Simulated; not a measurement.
**C4F6 (hexafluoro-2-butyne) at 6 levels**

Aim: a comparison of 6 runs (HF/STO-3G, B3LYP/6-31G*, PBE0/def2-SVP, SVWN5/6-31G**, PBE0/def2-SVPD, MP2/6-31G) of C4F6 (hexafluoro-2-butyne). 

The results are computed with an electronic-structure code.

7 further runs of the same task are left out: 3 that didn't finish, 4 set aside as unsound or not needed. Runs told in other sessions of the task aren't counted.

## Step 1: The molecule

C4F6 has 10 atoms, charge 0, and is taken as a singlet. As SMILES, `FC(F)(F)C#CC(F)(F)F`. The coordinates come from a PBE0-D4/def2-TZVP relaxation.

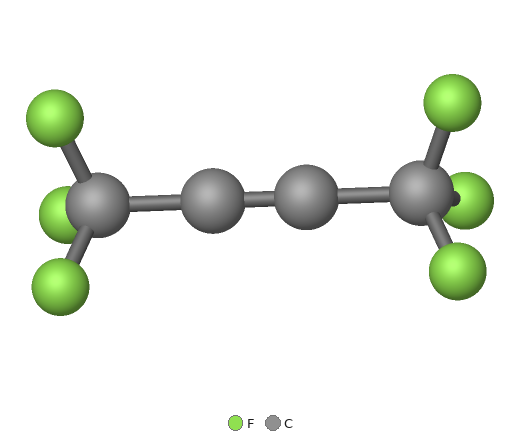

Viewed from a chosen angle; fluorine green, carbon grey.

## Step 2: Energy and gradient at HF/STO-3G (run 1)

job.yaml

```yaml
crystal:
  periodic: [false, false, false]
  atoms:
    - {symbol: F, position_ang: [-0.457930, -2.575180, -1.070930]}
    - {symbol: C, position_ang: [-0.670720, -1.314450, -1.443270]}
    - {symbol: F, position_ang: [-1.976620, -1.159370, -1.652910]}
    - {symbol: F, position_ang: [-0.038990, -1.111400, -2.597850]}
    - {symbol: C, position_ang: [-0.193560, -0.380760, -0.417380]}
    - {symbol: C, position_ang: [0.194700, 0.379780, 0.417740]}
    - {symbol: C, position_ang: [0.670770, 1.314410, 1.443280]}
    - {symbol: F, position_ang: [1.181570, 0.656410, 2.482260]}
    - {symbol: F, position_ang: [-0.326350, 2.077920, 1.886260]}
    - {symbol: F, position_ang: [1.617140, 2.112640, 0.952790]}
basis:
  gaussian:
    orbitals: STO-3G
magnetization:
  spin_polarized: false
hamiltonian:
  xc: hf
accuracy: high
output: {forces: true, orbitals: {seedname: orbitals}}
```

On the command line:

```
$ dft run job.yaml --threads 1 --pin off --max-ram 3480MiB --events-out events.jsonl --progress --plain --runs-dir runs
```

Output, cut to the lines that bear on the results:

```text
Warning: RAYON_NUM_THREADS=1 ignored (pool sized by the plan → 1); use --threads N
Functional definition: HF
  name "HF"
[...]
1080 factors; integrals over basis functions are off by at most 4.8e-8 eV
[...]
mean field -20075.64725015 eV, -737.7664286807 hartree, gradient 1.6e-8 eV, S^2 0.000000; 0 other end points of the search recorded, 0 dependent functions left out
[...]
reference -20075.64725015 eV, -737.7664286807 hartree; 39, 39 occupied and 11, 11 virtual orbitals, 1080 factors
Total energy: -20075.64725015 eV, -737.7664286807 hartree
Atom 0 at    -0.457930    -2.575180    -1.070930 Å, force     0.496852    -2.874983     0.872836 eV/Å
Atom 1 at    -0.670720    -1.314450    -1.443270 Å, force     0.145546     0.283269     0.311982 eV/Å
Atom 2 at    -1.976620    -1.159370    -1.652910 Å, force    -2.986832     0.372660    -0.462150 eV/Å
Atom 3 at    -0.038990    -1.111400    -2.597850 Å, force     1.457849     0.482653    -2.629851 eV/Å
Atom 4 at    -0.193560    -0.380760    -0.417380 Å, force     1.882919     3.686999     4.049160 eV/Å
Atom 5 at     0.194700     0.379780     0.417740 Å, force    -1.881811    -3.687814    -4.048832 eV/Å
Atom 6 at     0.670770     1.314410     1.443280 Å, force    -0.144602    -0.284061    -0.311092 eV/Å
Atom 7 at     1.181570     0.656410     2.482260 Å, force     1.162866    -1.526464     2.364325 eV/Å
Atom 8 at    -0.326350     2.077920     1.886260 Å, force    -2.294788     1.733946     0.997440 eV/Å
Atom 9 at     1.617140     2.112640     0.952790 Å, force     2.162001     1.813795    -1.143819 eV/Å
Dipole moment:     0.000112    -0.000096     0.000031 e Å
```

It took 2.1 s on 1 thread of Arm Neoverse V2, shared host; peak memory 0.36 GiB.

## Step 3: Energy and gradient at B3LYP/6-31G(d) (spherical functions) (run 2)

molecule.yaml

```yaml
crystal:
  periodic: [false, false, false]
  atoms:
    - {symbol: F, position_ang: [-0.457930, -2.575180, -1.070930]}
    - {symbol: C, position_ang: [-0.670720, -1.314450, -1.443270]}
    - {symbol: F, position_ang: [-1.976620, -1.159370, -1.652910]}
    - {symbol: F, position_ang: [-0.038990, -1.111400, -2.597850]}
    - {symbol: C, position_ang: [-0.193560, -0.380760, -0.417380]}
    - {symbol: C, position_ang: [0.194700, 0.379780, 0.417740]}
    - {symbol: C, position_ang: [0.670770, 1.314410, 1.443280]}
    - {symbol: F, position_ang: [1.181570, 0.656410, 2.482260]}
    - {symbol: F, position_ang: [-0.326350, 2.077920, 1.886260]}
    - {symbol: F, position_ang: [1.617140, 2.112640, 0.952790]}
basis:
  gaussian: {orbitals: 6-31G_st_-spherical.json}
hamiltonian: {xc: {name: B3LYP}}
accuracy: high
magnetization: {spin_polarized: false, initial_magnetization: 0}
output: {forces: true, orbitals: {seedname: orbitals}}
```

The basis set 6-31G* is read from a file made from the Basis Set Exchange's data (not shown).

On the command line:

```
$ dft run molecule.yaml --threads 1 --pin off --max-ram 3480MiB --events-out events.jsonl --progress --plain --runs-dir runs
```

Output, cut to the lines that bear on the results:

```text
Warning: RAYON_NUM_THREADS=1 ignored (pool sized by the plan → 1); use --threads N
Functional definition: B3LYP
  name "B3LYP"
[...]
3178 factors; integrals over basis functions are off by at most 1.4e-8 eV
[...]
mean field -20446.03906626 eV, -751.3780768621 hartree, gradient 9.5e-9 eV, S^2 0.000000; 0 other end points of the search recorded, 0 dependent functions left out
[...]
reference -20446.03909592 eV, -751.3780779519 hartree; 39, 39 occupied and 101, 101 virtual orbitals, 3178 factors
Total energy: -20446.03909592 eV, -751.3780779519 hartree
Atom 0 at    -0.457930    -2.575180    -1.070930 Å, force     0.122482    -0.592149     0.221023 eV/Å
Atom 1 at    -0.670720    -1.314450    -1.443270 Å, force     0.118408     0.231226     0.254146 eV/Å
Atom 2 at    -1.976620    -1.159370    -1.652910 Å, force    -0.630785     0.109758    -0.067705 eV/Å
Atom 3 at    -0.038990    -1.111400    -2.597850 Å, force     0.330238     0.133548    -0.536397 eV/Å
Atom 4 at    -0.193560    -0.380760    -0.417380 Å, force    -0.249864    -0.489333    -0.537476 eV/Å
Atom 5 at     0.194700     0.379780     0.417740 Å, force     0.249719     0.489597     0.537406 eV/Å
Atom 6 at     0.670770     1.314410     1.443280 Å, force    -0.118307    -0.231269    -0.253790 eV/Å
Atom 7 at     1.181570     0.656410     2.482260 Å, force     0.236311    -0.359486     0.478593 eV/Å
Atom 8 at    -0.326350     2.077920     1.886260 Å, force    -0.510564     0.345559     0.183699 eV/Å
Atom 9 at     1.617140     2.112640     0.952790 Å, force     0.452361     0.362548    -0.279499 eV/Å
Dipole moment:     0.000140    -0.000124     0.000033 e Å
```

Wall time 24 s (1 thread of Arm Neoverse V2, shared host); peak memory 0.66 GiB.

## Step 4: Energy and gradient at PBE0/def2-SVP (run 3)

in.yaml

```yaml
crystal:
  periodic: [false, false, false]
  atoms:
    - symbol: F
      position_ang: [-0.457930, -2.575180, -1.070930]
    - symbol: C
      position_ang: [-0.670720, -1.314450, -1.443270]
    - symbol: F
      position_ang: [-1.976620, -1.159370, -1.652910]
    - symbol: F
      position_ang: [-0.038990, -1.111400, -2.597850]
    - symbol: C
      position_ang: [-0.193560, -0.380760, -0.417380]
    - symbol: C
      position_ang: [0.194700, 0.379780, 0.417740]
    - symbol: C
      position_ang: [0.670770, 1.314410, 1.443280]
    - symbol: F
      position_ang: [1.181570, 0.656410, 2.482260]
    - symbol: F
      position_ang: [-0.326350, 2.077920, 1.886260]
    - symbol: F
      position_ang: [1.617140, 2.112640, 0.952790]
basis:
  gaussian: {orbitals: def2-SVP}
hamiltonian: {xc: pbe0}
accuracy: high
output: {forces: true, orbitals: {seedname: orbitals}}
```

On the command line:

```
$ dft run in.yaml --threads 1 --pin off --max-ram 3480MiB --events-out events.jsonl --progress --plain --runs-dir runs
```

Output, cut to the lines that bear on the results:

```text
Warning: RAYON_NUM_THREADS=1 ignored (pool sized by the plan → 1); use --threads N
Functional definition: PBE0
  name "PBE0"
[...]
3106 factors; integrals over basis functions are off by at most 3.1e-9 eV
[...]
mean field -20411.37581486 eV, -750.1042258687 hartree, gradient 2.3e-8 eV, S^2 0.000000; 0 other end points of the search recorded, 0 dependent functions left out
[...]
reference -20411.37581638 eV, -750.1042259245 hartree; 39, 39 occupied and 101, 101 virtual orbitals, 3106 factors
Total energy: -20411.37581638 eV, -750.1042259245 hartree
Atom 0 at    -0.457930    -2.575180    -1.070930 Å, force    -0.010153     0.130547    -0.014256 eV/Å
Atom 1 at    -0.670720    -1.314450    -1.443270 Å, force    -0.136908    -0.268169    -0.294673 eV/Å
Atom 2 at    -1.976620    -1.159370    -1.652910 Å, force     0.126031     0.003273     0.037868 eV/Å
Atom 3 at    -0.038990    -1.111400    -2.597850 Å, force    -0.047748    -0.001027     0.122590 eV/Å
Atom 4 at    -0.193560    -0.380760    -0.417380 Å, force    -0.319856    -0.626716    -0.688278 eV/Å
Atom 5 at     0.194700     0.379780     0.417740 Å, force     0.319741     0.626941     0.688228 eV/Å
Atom 6 at     0.670770     1.314410     1.443280 Å, force     0.136273     0.268766     0.294774 eV/Å
Atom 7 at     1.181570     0.656410     2.482260 Å, force    -0.054867     0.041555    -0.112672 eV/Å
Atom 8 at    -0.326350     2.077920     1.886260 Å, force     0.081396    -0.085920    -0.058532 eV/Å
Atom 9 at     1.617140     2.112640     0.952790 Å, force    -0.093909    -0.089251     0.024951 eV/Å
Dipole moment:     0.000152    -0.000133     0.000036 e Å
```

Wall time 22 s (1 thread of Arm Neoverse V2, shared host); peak memory 0.65 GiB.

Runs 4 to 5 aren't shown in full; the table further down has their settings and results.

## Step 5: Energy and forces at MP2/6-31G (run 6)

Changes to job.yaml since step 2:

```diff
@@ -14,8 +14,4 @@
 basis:
-  gaussian:
-    orbitals: STO-3G
-magnetization:
-  spin_polarized: false
-hamiltonian:
-  xc: hf
+  gaussian: {orbitals: 6-31G}
+correlation: {method: mp2, frozen_orbitals: {C: 1, F: 1}}
 accuracy: high
```

On the command line:

```
$ dft run job.yaml --threads 1 --pin off --max-ram 3480MiB --events-out events.jsonl --progress --plain --runs-dir runs
```

Output, cut to the lines that bear on the results:

```text
Warning: RAYON_NUM_THREADS=1 ignored (pool sized by the plan → 1); use --threads N
Functional definition: HF
  name "HF"
[...]
2143 factors; integrals over basis functions are off by at most 1.0e-8 eV
[...]
mean field -20348.21362354 eV, -747.7830581506 hartree, gradient 2.6e-8 eV, S^2 0.000000; 0 other end points of the search recorded, 0 dependent functions left out
10 core orbitals not correlated: weight in the atoms' cores, before any rotation towards them, 1.000 or more for the frozen orbitals, at most 0.000 for the correlated occupied ones
reference -20348.21362354 eV, -747.7830581506 hartree; 29, 29 occupied and 51, 51 virtual orbitals, 2143 factors
second order -29.03401375 eV of doubles, -0.00000000 eV of singles
[...]
Total energy: -20377.24763729 eV, -748.8500384759 hartree
Atom 0 at    -0.457930    -2.575180    -1.070930 Å, force     0.573069    -3.349284     1.005006 eV/Å
Atom 1 at    -0.670720    -1.314450    -1.443270 Å, force     1.025524     2.005796     2.204281 eV/Å
Atom 2 at    -1.976620    -1.159370    -1.652910 Å, force    -3.475407     0.424486    -0.546534 eV/Å
Atom 3 at    -0.038990    -1.111400    -2.597850 Å, force     1.689785     0.552371    -3.065488 eV/Å
Atom 4 at    -0.193560    -0.380760    -0.417380 Å, force    -0.933854    -1.829187    -2.008390 eV/Å
Atom 5 at     0.194700     0.379780     0.417740 Å, force     0.934326     1.828900     2.008521 eV/Å
Atom 6 at     0.670770     1.314410     1.443280 Å, force    -1.022879    -2.008015    -2.203009 eV/Å
Atom 7 at     1.181570     0.656410     2.482260 Å, force     1.355560    -1.765387     2.756709 eV/Å
Atom 8 at    -0.326350     2.077920     1.886260 Å, force    -2.662840     2.024002     1.168776 eV/Å
Atom 9 at     1.617140     2.112640     0.952790 Å, force     2.516716     2.116319    -1.319872 eV/Å
Dipole moment:     0.000224    -0.000193     0.000061 e Å
```

It took 14 s on 1 thread of Arm Neoverse V2, shared host; peak memory 0.36 GiB.

## Step 6: All runs side by side

```csv
run,level,frozen core orbitals,energy (Eh),dipole moment (D),HOMO energy (eV),LUMO energy (eV),wall time
1,HF/STO-3G,–,-737.766429,0.00,-10.78,7.89,2.1 s
2,B3LYP/6-31G* (spherical functions),–,-751.378078,0.00,-9.25,-0.85,24 s
3,PBE0/def2-SVP,–,-750.104226,0.00,-9.98,-1.05,22 s
4,SVWN5/6-31G** (spherical functions),–,-746.247956,0.00,-8.24,-1.89,14 s
5,PBE0/def2-SVPD,–,-750.148420,0.00,-10.13,-1.30,61 s
6,MP2/6-31G,10,-748.850038,0.00,-13.68,2.65,14 s
```

## Step 7: Outcome

```
                                           quantity          value
                                run 6: total energy  -748.85004 Eh
          run 6: dipole moment (correlated density)         0.00 D
         run 6: HOMO energy (Hartree–Fock orbitals)      -13.68 eV
         run 6: LUMO energy (Hartree–Fock orbitals)        2.65 eV
       run 6: HOMO–LUMO gap (Hartree–Fock orbitals)       16.32 eV
run 6: correlation energy (10 core orbitals frozen)    -1067.0 mEh
                    run 6: largest force on an atom     3.544 eV/Å
```

What this shows: Over runs 1, 2, 3, 4, 5 the HOMO–LUMO gap runs from 6.35 eV (SVWN5/6-31G**) to 18.66 eV (HF/STO-3G). The two ends differ in method and basis. Totals of different functionals can't be ranked against each other. In run 1 the basis is minimal, so the values are rough. All runs together took 2.3 min, the longest 61 s.
